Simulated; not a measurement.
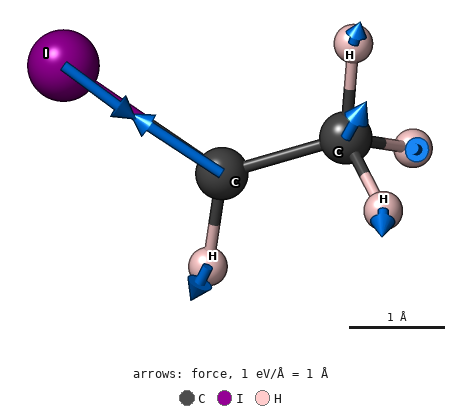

Starting geometry of C$_{2}$H$_{4}$I (charge +1) with the computed forces as blue arrows. Style: ball-and-stick. Shown at a tilt.

The run prepares the start of a later molecular dynamics calculation, from a guessed geometry.

All numbers below come from RKS PBE0-D4/def2-SVP. Settings: no spin polarisation; force threshold 0.02 eV/Å; at most 40 steps.

**Is this structure relaxed? If not, where do the atoms go?**

It isn't relaxed: the largest force vector, on a C atom, is 1.17 eV/Å. The final displacements follow the starting forces only in part (cosine between the two patterns 0.67). The largest move after the best rigid fit is that of the I atom, 0.036 Å. By element the largest moves are I 0.036 Å, H 0.032 Å, C 0.016 Å. Among the contacts that change: C–I 2.025 → 1.979 Å, C–C 1.424 → 1.441 Å, C–H 1.089 → 1.101 Å, C–H 1.104 → 1.113 Å. After 4 geometry steps the energy has fallen by 0.039 eV. The largest force component goes from 0.87 to 0.0073 eV/Å. The run took 27 s on 1 thread of AMD EPYC (Zen 3), with other jobs on the host, peak memory 0.16 GiB.
